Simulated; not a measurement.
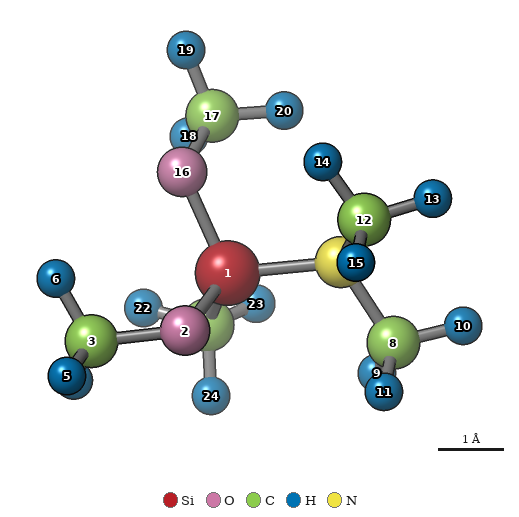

Fig. 1: The input geometry (ball-and-stick view, seen at a tilt; atoms are numbered from 1 in the order of the input).

Molecular dynamics, with input and output: C5H15NO2Si (part 1 of 4)

The run: molecular dynamics of C5H15NO2Si. Method and program: RKS r2SCAN/STO-3G.

It belongs to a series of runs on one base structure; here: dynamics from the start. Figures and captions count atoms from 1; the log counts them from 0 in places.

Output
```
Engine: dft, aarch64-unknown-linux-gnu
Functional definition: r2SCAN
  parameter k0 = 0.174
  parameter k1 = 0.065
  parameter a1 = 4.9479
  exchange = r2scan_x(k0 = k0, k1 = k1, a1 = a1)
  correlation = r2scan_c
973 factors; integrals over basis functions are off by at most 1.2e-5 eV
mean field evaluation 1: about -18653.1361 eV, gradient 3.2e1 eV
mean field evaluation 2: about -18651.0300 eV, gradient 4.2e1 eV
mean field evaluation 4: about -18656.2404 eV, gradient 1.7e0 eV
mean field evaluation 8: about -18656.0122 eV, gradient 1.2e-1 eV
mean field -18656.01221247 eV, -685.5958033090 hartree, gradient 5.0e-5 eV, S^2 0.000000; 0 other end points of the search recorded, 0 dependent functions left out
the calculation of the forces begins
reference -18656.01222177 eV, -685.5958036509 hartree; 41, 41 occupied and 23, 23 virtual orbitals, 973 factors
md step     0: t =     0.00 fs  T =   500.0 K  F+E_penalty+E_count = -18656.01221247 eV  E_kin = 1.421860 eV  conserved = -18654.59035248 eV  (24 SCF iters)
these checks for a lower state are left out or cut short: starts, cluster_reference, orbital_swaps, neighbouring_geometries, increment
973 factors; integrals over basis functions are off by at most 1.2e-5 eV
mean field evaluation 16: about -18656.2254 eV, gradient 8.8e-1 eV
mean field -18655.99271011 eV, -685.5950866103 hartree, gradient 1.3e-5 eV, S^2 0.000000; 0 other end points of the search recorded, 0 dependent functions left out
the calculation of the forces begins
reference -18655.99271940 eV, -685.5950869520 hartree; 41, 41 occupied and 23, 23 virtual orbitals, 973 factors
md step     1: t =     0.50 fs  T =   493.2 K  F+E_penalty+E_count = -18655.99271011 eV  E_kin = 1.402642 eV  conserved = -18654.59006830 eV  (26 SCF iters)
[... from here on the SCF iterations and repeated set-up lines of each step are left out, up to the last step ...]
md step     2: t =     1.00 fs  T =   474.3 K  F+E_penalty+E_count = -18655.93824082 eV  E_kin = 1.348810 eV  conserved = -18654.58943109 eV  (25 SCF iters)
md step     3: t =     1.50 fs  T =   446.6 K  F+E_penalty+E_count = -18655.85859155 eV  E_kin = 1.270004 eV  conserved = -18654.58858729 eV  (26 SCF iters)
md step     4: t =     2.00 fs  T =   414.7 K  F+E_penalty+E_count = -18655.76687628 eV  E_kin = 1.179161 eV  conserved = -18654.58771485 eV  (25 SCF iters)
md step     5: t =     2.50 fs  T =   383.2 K  F+E_penalty+E_count = -18655.67674341 eV  E_kin = 1.089757 eV  conserved = -18654.58698604 eV  (26 SCF iters)
md step     6: t =     3.00 fs  T =   356.3 K  F+E_penalty+E_count = -18655.59967101 eV  E_kin = 1.013143 eV  conserved = -18654.58652802 eV  (26 SCF iters)
md step     7: t =     3.50 fs  T =   336.4 K  F+E_penalty+E_count = -18655.54294272 eV  E_kin = 0.956544 eV  conserved = -18654.58639840 eV  (26 SCF iters)
md step     8: t =     4.00 fs  T =   324.3 K  F+E_penalty+E_count = -18655.50871535 eV  E_kin = 0.922139 eV  conserved = -18654.58657595 eV  (26 SCF iters)
md step     9: t =     4.50 fs  T =   319.1 K  F+E_penalty+E_count = -18655.49429906 eV  E_kin = 0.907320 eV  conserved = -18654.58697897 eV  (26 SCF iters)
md step    10: t =     5.00 fs  T =   318.6 K  F+E_penalty+E_count = -18655.49340820 eV  E_kin = 0.905915 eV  conserved = -18654.58749301 eV  (26 SCF iters)
md step    11: t =     5.50 fs  T =   320.0 K  F+E_penalty+E_count = -18655.49794300 eV  E_kin = 0.909940 eV  conserved = -18654.58800290 eV  (26 SCF iters)
md step    12: t =     6.00 fs  T =   320.5 K  F+E_penalty+E_count = -18655.49983179 eV  E_kin = 0.911421 eV  conserved = -18654.58841111 eV  (26 SCF iters)
md step    13: t =     6.50 fs  T =   317.9 K  F+E_penalty+E_count = -18655.49261839 eV  E_kin = 0.903972 eV  conserved = -18654.58864641 eV  (26 SCF iters)
md step    14: t =     7.00 fs  T =   310.9 K  F+E_penalty+E_count = -18655.47264180 eV  E_kin = 0.883979 eV  conserved = -18654.58866235 eV  (26 SCF iters)
md step    15: t =     7.50 fs  T =   299.4 K  F+E_penalty+E_count = -18655.43977229 eV  E_kin = 0.851329 eV  conserved = -18654.58844347 eV  (26 SCF iters)
md step    16: t =     8.00 fs  T =   284.7 K  F+E_penalty+E_count = -18655.39763845 eV  E_kin = 0.809627 eV  conserved = -18654.58801129 eV  (26 SCF iters)
md step    17: t =     8.50 fs  T =   269.3 K  F+E_penalty+E_count = -18655.35323607 eV  E_kin = 0.765802 eV  conserved = -18654.58743394 eV  (26 SCF iters)
md step    18: t =     9.00 fs  T =   256.3 K  F+E_penalty+E_count = -18655.31578610 eV  E_kin = 0.728956 eV  conserved = -18654.58683033 eV  (25 SCF iters)
md step    19: t =     9.50 fs  T =   249.1 K  F+E_penalty+E_count = -18655.29482739 eV  E_kin = 0.708474 eV  conserved = -18654.58635293 eV  (26 SCF iters)
md step    20: t =    10.00 fs  T =   250.3 K  F+E_penalty+E_count = -18655.29781927 eV  E_kin = 0.711667 eV  conserved = -18654.58615250 eV  (25 SCF iters)
md step    21: t =    10.50 fs  T =   260.8 K  F+E_penalty+E_count = -18655.32783515 eV  E_kin = 0.741512 eV  conserved = -18654.58632360 eV  (26 SCF iters)
md step    22: t =    11.00 fs  T =   279.7 K  F+E_penalty+E_count = -18655.38213175 eV  E_kin = 0.795268 eV  conserved = -18654.58686370 eV  (25 SCF iters)
md step    23: t =    11.50 fs  T =   304.0 K  F+E_penalty+E_count = -18655.45222143 eV  E_kin = 0.864559 eV  conserved = -18654.58766210 eV  (26 SCF iters)
md step    24: t =    12.00 fs  T =   329.5 K  F+E_penalty+E_count = -18655.52560771 eV  E_kin = 0.937080 eV  conserved = -18654.58852765 eV  (25 SCF iters)
md step    25: t =    12.50 fs  T =   351.5 K  F+E_penalty+E_count = -18655.58874007 eV  E_kin = 0.999492 eV  conserved = -18654.58924856 eV  (26 SCF iters)
md step    26: t =    13.00 fs  T =   365.9 K  F+E_penalty+E_count = -18655.63029597 eV  E_kin = 1.040642 eV  conserved = -18654.58965430 eV  (26 SCF iters)
md step    27: t =    13.50 fs  T =   370.7 K  F+E_penalty+E_count = -18655.64382168 eV  E_kin = 1.054157 eV  conserved = -18654.58966475 eV  (26 SCF iters)
md step    28: t =    14.00 fs  T =   365.6 K  F+E_penalty+E_count = -18655.62899521 eV  E_kin = 1.039689 eV  conserved = -18654.58930648 eV  (26 SCF iters)
md step    29: t =    14.50 fs  T =   352.5 K  F+E_penalty+E_count = -18655.59124358 eV  E_kin = 1.002544 eV  conserved = -18654.58869964 eV  (25 SCF iters)
md step    30: t =    15.00 fs  T =   334.7 K  F+E_penalty+E_count = -18655.53991405 eV  E_kin = 0.951897 eV  conserved = -18654.58801666 eV  (26 SCF iters)
md step    31: t =    15.50 fs  T =   315.8 K  F+E_penalty+E_count = -18655.48560882 eV  E_kin = 0.898178 eV  conserved = -18654.58743092 eV  (26 SCF iters)
md step    32: t =    16.00 fs  T =   299.1 K  F+E_penalty+E_count = -18655.43750086 eV  E_kin = 0.850436 eV  conserved = -18654.58706530 eV  (25 SCF iters)
md step    33: t =    16.50 fs  T =   286.4 K  F+E_penalty+E_count = -18655.40139628 eV  E_kin = 0.814429 eV  conserved = -18654.58696687 eV  (26 SCF iters)
md step    34: t =    17.00 fs  T =   278.5 K  F+E_penalty+E_count = -18655.37896265 eV  E_kin = 0.791857 eV  conserved = -18654.58710583 eV  (26 SCF iters)
md step    35: t =    17.50 fs  T =   274.5 K  F+E_penalty+E_count = -18655.36812225 eV  E_kin = 0.780718 eV  conserved = -18654.58740403 eV  (28 SCF iters)
md step    36: t =    18.00 fs  T =   273.0 K  F+E_penalty+E_count = -18655.36423417 eV  E_kin = 0.776468 eV  conserved = -18654.58776570 eV  (26 SCF iters)
md step    37: t =    18.50 fs  T =   272.0 K  F+E_penalty+E_count = -18655.36158399 eV  E_kin = 0.773480 eV  conserved = -18654.58810406 eV  (27 SCF iters)
md step    38: t =    19.00 fs  T =   269.5 K  F+E_penalty+E_count = -18655.35477443 eV  E_kin = 0.766420 eV  conserved = -18654.58835418 eV  (26 SCF iters)
md step    39: t =    19.50 fs  T =   264.2 K  F+E_penalty+E_count = -18655.33979952 eV  E_kin = 0.751325 eV  conserved = -18654.58847409 eV  (27 SCF iters)
md step    40: t =    20.00 fs  T =   255.4 K  F+E_penalty+E_count = -18655.31474777 eV  E_kin = 0.726304 eV  conserved = -18654.58844409 eV  (27 SCF iters)
md step    41: t =    20.50 fs  T =   243.3 K  F+E_penalty+E_count = -18655.28014197 eV  E_kin = 0.691877 eV  conserved = -18654.58826516 eV  (27 SCF iters)
md step    42: t =    21.00 fs  T =   228.9 K  F+E_penalty+E_count = -18655.23892674 eV  E_kin = 0.650968 eV  conserved = -18654.58795867 eV  (27 SCF iters)
md step    43: t =    21.50 fs  T =   214.0 K  F+E_penalty+E_count = -18655.19608764 eV  E_kin = 0.608515 eV  conserved = -18654.58757273 eV  (27 SCF iters)
md step    44: t =    22.00 fs  T =   200.7 K  F+E_penalty+E_count = -18655.15785985 eV  E_kin = 0.570681 eV  conserved = -18654.58717860 eV  (28 SCF iters)
md step    45: t =    22.50 fs  T =   191.2 K  F+E_penalty+E_count = -18655.13056935 eV  E_kin = 0.543707 eV  conserved = -18654.58686204 eV  (28 SCF iters)
md step    46: t =    23.00 fs  T =   187.3 K  F+E_penalty+E_count = -18655.11925920 eV  E_kin = 0.532553 eV  conserved = -18654.58670620 eV  (28 SCF iters)
md step    47: t =    23.50 fs  T =   189.8 K  F+E_penalty+E_count = -18655.12638312 eV  E_kin = 0.539613 eV  conserved = -18654.58676980 eV  (28 SCF iters)
md step    48: t =    24.00 fs  T =   198.3 K  F+E_penalty+E_count = -18655.15091186 eV  E_kin = 0.563846 eV  conserved = -18654.58706553 eV  (28 SCF iters)
md step    49: t =    24.50 fs  T =   211.2 K  F+E_penalty+E_count = -18655.18816381 eV  E_kin = 0.600614 eV  conserved = -18654.58754935 eV  (28 SCF iters)
md step    50: t =    25.00 fs  T =   225.9 K  F+E_penalty+E_count = -18655.23052451 eV  E_kin = 0.642401 eV  conserved = -18654.58812371 eV  (28 SCF iters)
md step    51: t =    25.50 fs  T =   239.2 K  F+E_penalty+E_count = -18655.26900811 eV  E_kin = 0.680355 eV  conserved = -18654.58865339 eV  (28 SCF iters)
md step    52: t =    26.00 fs  T =   248.4 K  F+E_penalty+E_count = -18655.29537796 eV  E_kin = 0.706380 eV  conserved = -18654.58899838 eV  (28 SCF iters)
md step    53: t =    26.50 fs  T =   251.5 K  F+E_penalty+E_count = -18655.30430853 eV  E_kin = 0.715251 eV  conserved = -18654.58905724 eV  (28 SCF iters)
md step    54: t =    27.00 fs  T =   248.3 K  F+E_penalty+E_count = -18655.29493378 eV  E_kin = 0.706128 eV  conserved = -18654.58880544 eV  (28 SCF iters)
md step    55: t =    27.50 fs  T =   240.1 K  F+E_penalty+E_count = -18655.27119459 eV  E_kin = 0.682880 eV  conserved = -18654.58831437 eV  (28 SCF iters)
md step    56: t =    28.00 fs  T =   229.6 K  F+E_penalty+E_count = -18655.24071254 eV  E_kin = 0.652976 eV  conserved = -18654.58773627 eV  (28 SCF iters)
md step    57: t =    28.50 fs  T =   219.8 K  F+E_penalty+E_count = -18655.21244202 eV  E_kin = 0.625190 eV  conserved = -18654.58725172 eV  (24 SCF iters)
md step    58: t =    29.00 fs  T =   213.4 K  F+E_penalty+E_count = -18655.19390603 eV  E_kin = 0.606906 eV  conserved = -18654.58699961 eV  (29 SCF iters)
md step    59: t =    29.50 fs  T =   211.7 K  F+E_penalty+E_count = -18655.18905612 eV  E_kin = 0.602028 eV  conserved = -18654.58702786 eV  (28 SCF iters)
md step    60: t =    30.00 fs  T =   214.6 K  F+E_penalty+E_count = -18655.19750449 eV  E_kin = 0.610218 eV  conserved = -18654.58728647 eV  (28 SCF iters)
md step    61: t =    30.50 fs  T =   220.7 K  F+E_penalty+E_count = -18655.21523842 eV  E_kin = 0.627573 eV  conserved = -18654.58766532 eV  (27 SCF iters)
md step    62: t =    31.00 fs  T =   228.0 K  F+E_penalty+E_count = -18655.23629168 eV  E_kin = 0.648248 eV  conserved = -18654.58804365 eV  (27 SCF iters)
md step    63: t =    31.50 fs  T =   234.3 K  F+E_penalty+E_count = -18655.25461769 eV  E_kin = 0.666290 eV  conserved = -18654.58832819 eV  (27 SCF iters)
md step    64: t =    32.00 fs  T =   238.1 K  F+E_penalty+E_count = -18655.26557295 eV  E_kin = 0.677104 eV  conserved = -18654.58846896 eV  (28 SCF iters)
md step    65: t =    32.50 fs  T =   238.5 K  F+E_penalty+E_count = -18655.26677024 eV  E_kin = 0.678318 eV  conserved = -18654.58845222 eV  (28 SCF iters)
md step    66: t =    33.00 fs  T =   235.6 K  F+E_penalty+E_count = -18655.25835262 eV  E_kin = 0.670064 eV  conserved = -18654.58828852 eV  (27 SCF iters)
md step    67: t =    33.50 fs  T =   230.3 K  F+E_penalty+E_count = -18655.24283599 eV  E_kin = 0.654827 eV  conserved = -18654.58800945 eV  (27 SCF iters)
md step    68: t =    34.00 fs  T =   224.0 K  F+E_penalty+E_count = -18655.22462215 eV  E_kin = 0.636961 eV  conserved = -18654.58766106 eV  (27 SCF iters)
md step    69: t =    34.50 fs  T =   218.7 K  F+E_penalty+E_count = -18655.20924302 eV  E_kin = 0.621939 eV  conserved = -18654.58730424 eV  (27 SCF iters)
md step    70: t =    35.00 fs  T =   216.4 K  F+E_penalty+E_count = -18655.20235937 eV  E_kin = 0.615348 eV  conserved = -18654.58701136 eV  (27 SCF iters)
md step    71: t =    35.50 fs  T =   218.6 K  F+E_penalty+E_count = -18655.20859869 eV  E_kin = 0.621745 eV  conserved = -18654.58685389 eV  (27 SCF iters)
md step    72: t =    36.00 fs  T =   226.3 K  F+E_penalty+E_count = -18655.23042610 eV  E_kin = 0.643541 eV  conserved = -18654.58688548 eV  (27 SCF iters)
md step    73: t =    36.50 fs  T =   239.2 K  F+E_penalty+E_count = -18655.26731892 eV  E_kin = 0.680196 eV  conserved = -18654.58712341 eV  (27 SCF iters)
md step    74: t =    37.00 fs  T =   256.0 K  F+E_penalty+E_count = -18655.31550820 eV  E_kin = 0.727966 eV  conserved = -18654.58754263 eV  (27 SCF iters)
md step    75: t =    37.50 fs  T =   274.4 K  F+E_penalty+E_count = -18655.36840499 eV  E_kin = 0.780329 eV  conserved = -18654.58807605 eV  (25 SCF iters)
md step    76: t =    38.00 fs  T =   291.5 K  F+E_penalty+E_count = -18655.41766846 eV  E_kin = 0.829038 eV  conserved = -18654.58863056 eV  (27 SCF iters)
md step    77: t =    38.50 fs  T =   304.4 K  F+E_penalty+E_count = -18655.45470456 eV  E_kin = 0.865605 eV  conserved = -18654.58909976 eV  (27 SCF iters)
md step    78: t =    39.00 fs  T =   310.5 K  F+E_penalty+E_count = -18655.47235589 eV  E_kin = 0.882975 eV  conserved = -18654.58938093 eV  (27 SCF iters)
md step    79: t =    39.50 fs  T =   308.4 K  F+E_penalty+E_count = -18655.46652625 eV  E_kin = 0.877136 eV  conserved = -18654.58939010 eV  (25 SCF iters)
md step    80: t =    40.00 fs  T =   298.3 K  F+E_penalty+E_count = -18655.43746330 eV  E_kin = 0.848376 eV  conserved = -18654.58908728 eV  (26 SCF iters)
md step    81: t =    40.50 fs  T =   282.0 K  F+E_penalty+E_count = -18655.39031136 eV  E_kin = 0.801806 eV  conserved = -18654.58850526 eV  (26 SCF iters)
md step    82: t =    41.00 fs  T =   262.6 K  F+E_penalty+E_count = -18655.33449557 eV  E_kin = 0.746724 eV  conserved = -18654.58777169 eV  (26 SCF iters)
md step    83: t =    41.50 fs  T =   244.2 K  F+E_penalty+E_count = -18655.28166254 eV  E_kin = 0.694570 eV  conserved = -18654.58709293 eV  (26 SCF iters)
md step    84: t =    42.00 fs  T =   230.6 K  F+E_penalty+E_count = -18655.24247150 eV  E_kin = 0.655785 eV  conserved = -18654.58668653 eV  (26 SCF iters)
md step    85: t =    42.50 fs  T =   223.9 K  F+E_penalty+E_count = -18655.22328193 eV  E_kin = 0.636599 eV  conserved = -18654.58668324 eV  (21 SCF iters)
md step    86: t =    43.00 fs  T =   224.0 K  F+E_penalty+E_count = -18655.22416782 eV  E_kin = 0.637104 eV  conserved = -18654.58706404 eV  (21 SCF iters)
md step    87: t =    43.50 fs  T =   229.1 K  F+E_penalty+E_count = -18655.23919175 eV  E_kin = 0.651518 eV  conserved = -18654.58767360 eV  (27 SCF iters)
md step    88: t =    44.00 fs  T =   235.8 K  F+E_penalty+E_count = -18655.25874398 eV  E_kin = 0.670444 eV  conserved = -18654.58830041 eV  (26 SCF iters)
md step    89: t =    44.50 fs  T =   240.5 K  F+E_penalty+E_count = -18655.27278398 eV  E_kin = 0.684019 eV  conserved = -18654.58876496 eV  (27 SCF iters)
md step    90: t =    45.00 fs  T =   240.8 K  F+E_penalty+E_count = -18655.27366788 eV  E_kin = 0.684700 eV  conserved = -18654.58896791 eV  (27 SCF iters)
md step    91: t =    45.50 fs  T =   235.2 K  F+E_penalty+E_count = -18655.25780043 eV  E_kin = 0.668910 eV  conserved = -18654.58889004 eV  (26 SCF iters)
md step    92: t =    46.00 fs  T =   224.2 K  F+E_penalty+E_count = -18655.22604447 eV  E_kin = 0.637476 eV  conserved = -18654.58856887 eV  (27 SCF iters)
md step    93: t =    46.50 fs  T =   209.3 K  F+E_penalty+E_count = -18655.18319734 eV  E_kin = 0.595122 eV  conserved = -18654.58807553 eV  (26 SCF iters)
md step    94: t =    47.00 fs  T =   193.2 K  F+E_penalty+E_count = -18655.13688305 eV  E_kin = 0.549381 eV  conserved = -18654.58750168 eV  (20 SCF iters)
md step    95: t =    47.50 fs  T =   179.0 K  F+E_penalty+E_count = -18655.09609151 eV  E_kin = 0.509142 eV  conserved = -18654.58694933 eV  (26 SCF iters)
md step    96: t =    48.00 fs  T =   169.8 K  F+E_penalty+E_count = -18655.06952131 eV  E_kin = 0.482998 eV  conserved = -18654.58652317 eV  (21 SCF iters)
md step    97: t =    48.50 fs  T =   167.9 K  F+E_penalty+E_count = -18655.06389611 eV  E_kin = 0.477584 eV  conserved = -18654.58631261 eV  (21 SCF iters)
md step    98: t =    49.00 fs  T =   174.5 K  F+E_penalty+E_count = -18655.08254056 eV  E_kin = 0.496171 eV  conserved = -18654.58637003 eV  (21 SCF iters)
md step    99: t =    49.50 fs  T =   189.1 K  F+E_penalty+E_count = -18655.12455686 eV  E_kin = 0.537864 eV  conserved = -18654.58669324 eV  (21 SCF iters)
md step   100: t =    50.00 fs  T =   210.2 K  F+E_penalty+E_count = -18655.18485894 eV  E_kin = 0.597635 eV  conserved = -18654.58722418 eV  (27 SCF iters)
md step   101: t =    50.50 fs  T =   234.6 K  F+E_penalty+E_count = -18655.25508287 eV  E_kin = 0.667217 eV  conserved = -18654.58786613 eV  (27 SCF iters)
```

Time and hardware: the r2SCAN/STO-3G dynamics run behind this (24 atoms in its input) took 20 min of wall time on 2 threads of Arm Neoverse V1, with a peak memory of 0.19 GiB. The command was `dft run input.yaml --threads 2 --pin off --max-ram 3072MiB --backend cpu --events-out ev --progress --plain --runs-dir out`. The host was shared, and the program was a development build.
